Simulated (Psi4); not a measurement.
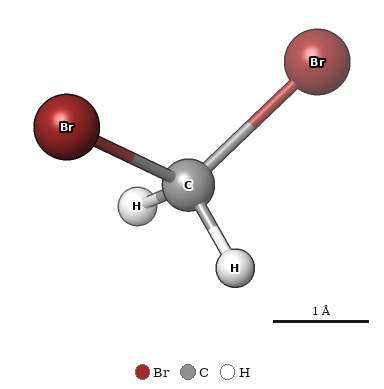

Figure 1. The structure (ball-and-stick view, seen at a tilt). Bond lengths as drawn: Br–C 1.92 Å and C–H 1.08 Å.

**Property calculation, with input and output: CH2Br2**

CH2Br2, computed with B3LYP/def2-TZVPD, RKS (Psi4 1.11).

The geometry comes from this level: PBE0-D4/def2-TZVP.

The input (ch2br2.py):
```python
import psi4

psi4.set_memory(1600000000)
psi4.set_num_threads(1)
psi4.set_output_file('ch2br2.out', False)

m = psi4.geometry("""
Br    -0.582370    -0.873340     1.500320
C     -0.105050     0.124070    -0.071970
Br     1.613500    -0.344140    -0.794330
H     -0.075830     1.173320     0.198040
H     -0.850250    -0.079900    -0.832070
symmetry c1
""")

psi4.set_options({
    'basis': 'def2-TZVPD',
    'puream': True,
    'scf_type': 'df',
    'dft_radial_points': 99,
    'dft_spherical_points': 590,
    'd_convergence': 1e-10,
    'e_convergence': 1e-10,
})

result, w = psi4.energy('B3LYP', molecule=m, return_wfn=True)
psi4.oeprop(w, 'DIPOLE', 'QUADRUPOLE', 'MULLIKEN_CHARGES', 'LOWDIN_CHARGES', title='B3LYP')
print('E =', round(result, 9))
for k, v in sorted(psi4.core.scalar_variables().items()):
    print(f'{k:45s} {v:18.10f}')
```

Run on 1 thread of Intel Xeon @ 2.70GHz, 189 GiB of memory available, shared host.

Launched with:
```bash
python ch2br2.py
```

Output:
```
Psi4 1.11 release

   => Loading Basis Set <=

    Name: DEF2-TZVPD
    Role: ORBITAL
    Keyword: BASIS

         ---------------------------------------------------------
                                   SCF
                              RKS Reference
                        1 Threads,   1525 MiB Core
         ---------------------------------------------------------

  ==> Geometry <==

    Molecular point group: c1
    Full point group: C1

    Geometry (in Angstrom), charge = 0, multiplicity = 1:

       Center              X                  Y                   Z               Mass
    ------------   -----------------  -----------------  -----------------  -----------------
         BR          -1.043121047283    -0.329322446146     1.184857722876    78.918337600000
         C           -0.565801047283     0.668087553854    -0.387432277124    12.000000000000
         BR           1.152748952717     0.199877553854    -1.109792277124    78.918337600000
         H           -0.536581047283     1.717337553854    -0.117422277124     1.007825032230
         H           -1.311001047283     0.464117553854    -1.147532277124     1.007825032230

  Running in c1 symmetry.

  Rotational constants: A =      0.89149  B =      0.04104  C =      0.03954 [cm^-1]
  Rotational constants: A =  26726.26291  B =   1230.48877  C =   1185.31514 [MHz]
  Nuclear repulsion =  353.005280586444883

  Charge       = 0
  Multiplicity = 1
  Electrons    = 78
  Nalpha       = 39
  Nbeta        = 39

  ==> Algorithm <==

  SCF Algorithm Type is DF.
  DIIS enabled.
  MOM disabled.
  Fractional occupation disabled.
  Guess Type is SAD.
  Energy threshold   = 1.00e-10
  Density threshold  = 1.00e-10
  Integral threshold = 1.00e-12

  ==> Primary Basis <==

  Basis Set: DEF2-TZVPD
    Blend: DEF2-TZVPD
    Number of shells: 61
    Number of basis functions: 169
    Number of Cartesian functions: 191
    Spherical Harmonics?: true
    Max angular momentum: 3

  ==> DFT Potential <==

   => LibXC <=

    Version 7.1.2

   => Composite Functional: B3LYP <=

    B3LYP Hyb-GGA Exchange-Correlation Functional

    Deriv               =              1
    GGA                 =           TRUE
    Meta                =          FALSE

    Exchange Hybrid     =           TRUE
    MP2 Hybrid          =          FALSE

   => Exchange Functionals <=

    0.0800   Slater exchange
    0.7200         Becke 88

   => Exact (HF) Exchange <=

    0.2000               HF

   => Correlation Functionals <=

    0.1900   Vosko, Wilk & Nusair (VWN5_RPA)
    0.8100   Lee, Yang & Parr

   => LibXC Density Thresholds  <==

    XC_HYB_GGA_XC_B3LYP:  1.00E-15

   => Molecular Quadrature <=

    Radial Scheme          =       TREUTLER
    Pruning Scheme         =           NONE
    Nuclear Scheme         =       TREUTLER

    Blocking Scheme        =         OCTREE
    BS radius alpha        =              1
    Pruning alpha          =              1
    Radial Points          =             99
    Spherical Points       =            590
    Total Points           =         281275
    Total Blocks           =           2119
    Max Points             =            256
    Max Functions          =            159
    Weights Tolerance      =       1.00E-15

   => Loading Basis Set <=

    Name: (DEF2-TZVPD AUX)
    Role: JKFIT
    Keyword: DF_BASIS_SCF

  ==> Integral Setup <==

  DFHelper Memory: AOs need 0.144 GiB; user supplied 0.144 GiB.
  SCF_SUBTYPE=INCORE selected. In-core MEM_DF algorithm will be used.
  Using in-core AOs.

  ==> MemDFJK: Density-Fitted J/K Matrices <==

    J tasked:                   Yes
    K tasked:                   Yes
    wK tasked:                   No
    Memory [MiB]:               147
    Algorithm:                 Core
    Schwarz Cutoff:           1E-12
    Mask sparsity (%):       2.1428
    Fitting Condition:        1E-10

   => Auxiliary Basis Set <=

  Basis Set: (DEF2-TZVPD AUX)
    Blend: DEF2-UNIVERSAL-JKFIT
    Number of shells: 157
    Number of basis functions: 643
    Number of Cartesian functions: 871
    Spherical Harmonics?: true
    Max angular momentum: 5

  Cached 50.0% of DFT collocation blocks in 0.541 [GiB].

  Minimum eigenvalue in the overlap matrix is 4.1128968270E-05.
  Reciprocal condition number of the overlap matrix is 4.5439066755E-06.
    Using symmetric orthogonalization.

  ==> Pre-Iterations <==

  SCF Guess: Superposition of Atomic Densities via on-the-fly atomic UHF (no occupation information).

   -------------------------
    Irrep   Nso     Nmo
   -------------------------
     A        169     169
   -------------------------
    Total     169     169
   -------------------------

  ==> Iterations <==

                           Total Energy        Delta E     RMS |[F,P]|

   @DF-RKS iter SAD: -5184.62207876034427   -5.18462e+03   0.00000e+00
   @DF-RKS iter   1: -5187.03712269528296   -2.41504e+00   1.26483e-02 ADIIS/DIIS
   @DF-RKS iter   2: -5187.05421734748415   -1.70947e-02   1.19769e-02 ADIIS/DIIS
   @DF-RKS iter   3: -5187.67409909094840   -6.19882e-01   9.81211e-04 ADIIS/DIIS
   @DF-RKS iter   4: -5187.68445146593513   -1.03524e-02   5.35895e-04 ADIIS/DIIS
   @DF-RKS iter   5: -5187.68840799954160   -3.95653e-03   1.36132e-04 ADIIS/DIIS
   @DF-RKS iter   6: -5187.68866305223855   -2.55053e-04   1.42373e-05 DIIS
   @DF-RKS iter   7: -5187.68866623882332   -3.18658e-06   2.61098e-06 DIIS
   @DF-RKS iter   8: -5187.68866633868674   -9.98634e-08   5.80347e-07 DIIS
   @DF-RKS iter   9: -5187.68866634390088   -5.21413e-09   7.95743e-08 DIIS
   @DF-RKS iter  10: -5187.68866634402821   -1.27329e-10   5.85521e-09 DIIS
   @DF-RKS iter  11: -5187.68866634401820    1.00044e-11   6.95448e-10 DIIS
   @DF-RKS iter  12: -5187.68866634402821   -1.00044e-11   4.90764e-10 DIIS
   @DF-RKS iter  13: -5187.68866634401911    9.09495e-12   1.92468e-11 DIIS
  Energy and wave function converged.

  ==> Post-Iterations <==

   Electrons on quadrature grid:
      Ntotal   =   77.9999998611 ; deviation = -1.389e-07

    Orbital Energies [Eh]
    ---------------------

    Doubly Occupied:

       1A   -482.871661     2A   -482.871653     3A    -62.519039
       4A    -62.519030     5A    -56.335461     6A    -56.335452
       7A    -56.331693     8A    -56.331685     9A    -56.331557
      10A    -56.331549    11A    -10.286914    12A     -8.709587
      13A     -8.709578    14A     -6.539685    15A     -6.539676
      16A     -6.527859    17A     -6.527850    18A     -6.527417
      19A     -6.527408    20A     -2.654127    21A     -2.654103
      22A     -2.650804    23A     -2.650784    24A     -2.650451
      25A     -2.650442    26A     -2.640988    27A     -2.640986
      28A     -2.640979    29A     -2.640977    30A     -0.860230
      31A     -0.784785    32A     -0.663627    33A     -0.493635
      34A     -0.442378    35A     -0.422066    36A     -0.312665
      37A     -0.307841    38A     -0.294920    39A     -0.291863

    Virtual:

      40A     -0.052391    41A     -0.011511    42A      0.002760
      43A      0.023529    44A      0.027026    45A      0.028966
      46A      0.052805    47A      0.055169    48A      0.055330
      49A      0.075578    50A      0.087842    51A      0.106046
      52A      0.108445    53A      0.124445    54A      0.130420
      55A      0.156461    56A      0.159543    57A      0.162386
      58A      0.178629    59A      0.183349    60A      0.209314
      61A      0.209542    62A      0.229007    63A      0.229983
      64A      0.244626    65A      0.255493    66A      0.274616
      67A      0.277944    68A      0.283508    69A      0.302546
      70A      0.330570    71A      0.331073    72A      0.343523
      73A      0.359520    74A      0.380862    75A      0.384446
      76A      0.405052    77A      0.405373    78A      0.417687
      79A      0.424871    80A      0.470466    81A      0.481550
      82A      0.485149    83A      0.491639    84A      0.516808
      85A      0.516815    86A      0.531516    87A      0.556166
      88A      0.565261    89A      0.599368    90A      0.660793
      91A      0.664254    92A      0.664551    93A      0.669025
      94A      0.675107    95A      0.768463    96A      0.887262
      97A      0.902996    98A      0.985899    99A      1.015327
     100A      1.022654   101A      1.179966   102A      1.235324
     103A      1.384348   104A      1.393366   105A      1.400733
     106A      1.445785   107A      1.476392   108A      1.486201
     109A      1.492352   110A      1.493712   111A      1.502089
     112A      1.507473   113A      1.517758   114A      1.518220
     115A      1.525018   116A      1.528812   117A      1.563586
     118A      1.568349   119A      1.571941   120A      1.621415
     121A      1.648284   122A      1.681345   123A      1.684101
     124A      1.699237   125A      1.709118   126A      1.724944
     127A      1.738756   128A      1.761530   129A      1.774422
     130A      1.789478   131A      1.828277   132A      1.830212
     133A      1.862810   134A      1.969390   135A      2.035431
     136A      2.060135   137A      2.225192   138A      2.361201
     139A      2.398158   140A      2.454690   141A      2.561772
     142A      2.649145   143A      2.792993   144A      2.799419
     145A      3.103896   146A      3.164497   147A      3.195592
     148A      3.240845   149A      3.266882   150A      3.276059
     151A      3.479123   152A      3.538082   153A      3.635716
     154A      3.673489   155A      4.116777   156A      4.120908
     157A      4.128525   158A      4.146362   159A      4.185246
     160A      4.248262   161A      4.284271   162A      4.292164
     163A      4.299388   164A      4.426709   165A      4.582294
     166A      4.684865   167A      7.777815   168A      7.823199
     169A     22.160639

    Final Occupation by Irrep:
              A
    DOCC [    39 ]
    NA   [    39 ]
    NB   [    39 ]

  @DF-RKS Final Energy: -5187.68866634401911

   => Energetics <=

    Nuclear Repulsion Energy =            353.0052805864448828
    One-Electron Energy =               -7920.7482025749095556
    Two-Electron Energy =                2531.9084371461849514
    DFT Exchange-Correlation Energy =    -151.8541815017395891
    Empirical Dispersion Energy =           0.0000000000000000
    VV10 Nonlocal Energy =                  0.0000000000000000
    Total Energy =                      -5187.6886663440191114

Computation Completed

Properties will be evaluated at   0.000000,   0.000000,   0.000000 [a0]

Properties computed using the SCF density matrix

 Multipole Moments:

 ------------------------------------------------------------------------------------
     Multipole            Electronic (a.u.)      Nuclear  (a.u.)        Total (a.u.)
 ------------------------------------------------------------------------------------

 L = 1.  Multiply by 2.5417464519 to convert [e a0] to [Debye]
 Dipole X            :          2.3166917           -2.6558432           -0.3391515
 Dipole Y            :         -2.7352778            3.1358289            0.4005511
 Dipole Z            :          1.5860653           -1.8184034           -0.2323380
 Magnitude           :                                                    0.5739738

 ------------------------------------------------------------------------------------

	total time  =         28 seconds =       0.47 minutes

Properties will be evaluated at   0.000000,   0.000000,   0.000000 [a0]

Properties computed using the B3LYP density matrix

 Multipole Moments:

 ------------------------------------------------------------------------------------
     Multipole            Electronic (a.u.)      Nuclear  (a.u.)        Total (a.u.)
 ------------------------------------------------------------------------------------

 L = 1.  Multiply by 2.5417464519 to convert [e a0] to [Debye]
 Dipole X            :          2.3166917           -2.6558432           -0.3391515
 Dipole Y            :         -2.7352778            3.1358289            0.4005511
 Dipole Z            :          1.5860653           -1.8184034           -0.2323380
 Magnitude           :                                                    0.5739738

 L = 2.  Multiply by 1.3450342976 to convert [e a0^2] to [Debye ang]
 Quadrupole XX       :       -348.3230407          316.1107882          -32.2122525
 Quadrupole XY       :        -59.0524717           58.1713474           -0.8811242
 Quadrupole XZ       :        305.0870248         -304.0814799            1.0055449
 Quadrupole YY       :        -70.8608177           39.4133072          -31.4475105
 Quadrupole YZ       :         84.2876040          -84.6630692           -0.3754652
 Quadrupole ZZ       :       -369.9749627          337.3751934          -32.5997693
 Traceless XX        :        -85.2701003           85.1443586           -0.1257418
 Traceless YY        :        192.1921227         -191.5531224            0.6390003
 Traceless ZZ        :       -106.9220223          106.4087638           -0.5132585

 ------------------------------------------------------------------------------------
  Mulliken Charges: (a.u.)
   Center  Symbol    Alpha    Beta     Spin     Total
       1    BR    17.55693 17.55693  0.00000 -0.11387
       2     C     3.12529  3.12529  0.00000 -0.25058
       3    BR    17.55691 17.55691  0.00000 -0.11383
       4     H     0.38043  0.38043  0.00000  0.23914
       5     H     0.38043  0.38043  0.00000  0.23914

   Total alpha = 39.00000, Total beta = 39.00000, Total charge = -0.00000

  Lowdin Charges: (a.u.)
   Center  Symbol    Alpha    Beta     Spin     Total
       1    BR    17.22259 17.22259  0.00000  0.55483
       2     C     3.54888  3.54888  0.00000 -1.09777
       3    BR    17.22255 17.22255  0.00000  0.55491
       4     H     0.50299  0.50299  0.00000 -0.00598
       5     H     0.50299  0.50299  0.00000 -0.00598

  Total alpha = 39.00000, Total beta = 39.00000, Total charge = -0.00000
```

Standard output:
```
E = -5187.688666344
CURRENT ENERGY                                  -5187.6886663440
CURRENT REFERENCE ENERGY                        -5187.6886663440
DD SOLVATION ENERGY                                 0.0000000000
DFT FUNCTIONAL TOTAL ENERGY                     -5187.6886663440
DFT TOTAL ENERGY                                -5187.6886663440
DFT VV10 ENERGY                                     0.0000000000
DFT XC ENERGY                                    -151.8541815017
GRID ELECTRONS ALPHA                               38.9999999305
GRID ELECTRONS BETA                                38.9999999305
GRID ELECTRONS TOTAL                               77.9999998611
NUCLEAR REPULSION ENERGY                          353.0052805864
ONE-ELECTRON ENERGY                             -7920.7482025749
PCM POLARIZATION ENERGY                             0.0000000000
PE ENERGY                                           0.0000000000
SCF ITERATION ENERGY                            -5187.6886663440
SCF ITERATIONS                                     13.0000000000
SCF TOTAL ENERGY                                -5187.6886663440
TWO-ELECTRON ENERGY                              2531.9084371462
XC GRID RADIAL POINTS                              99.0000000000
XC GRID SPHERICAL POINTS                          590.0000000000
XC GRID TOTAL POINTS                           281275.0000000000
```

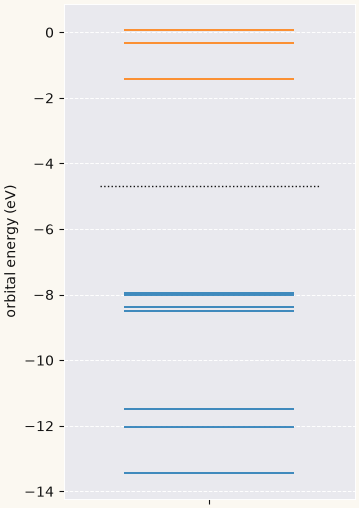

Figure 2. Orbital energies near the frontier; the dotted line parts filled from empty levels, and levels within 0.02 eV of each other stand side by side. Highest filled −7.94 eV, lowest empty −1.43 eV, 6.51 eV apart.

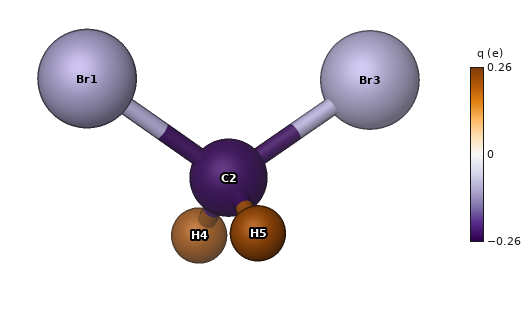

Figure 3. Mulliken charges, as the colour of each atom (ball-and-stick view, seen at a tilt; atoms are numbered from 1 in the order of the input). By element: Br −0.11, C −0.25 and H +0.24 e.

Results in brief:

- outcome: converged
- total energy: −5187.688666 hartree
- basis functions: 169
- HOMO: −7.94 eV
- LUMO: −1.43 eV
- dipole moment: 1.46 D
- wall time: 30 s
- peak memory: 0.94 GiB
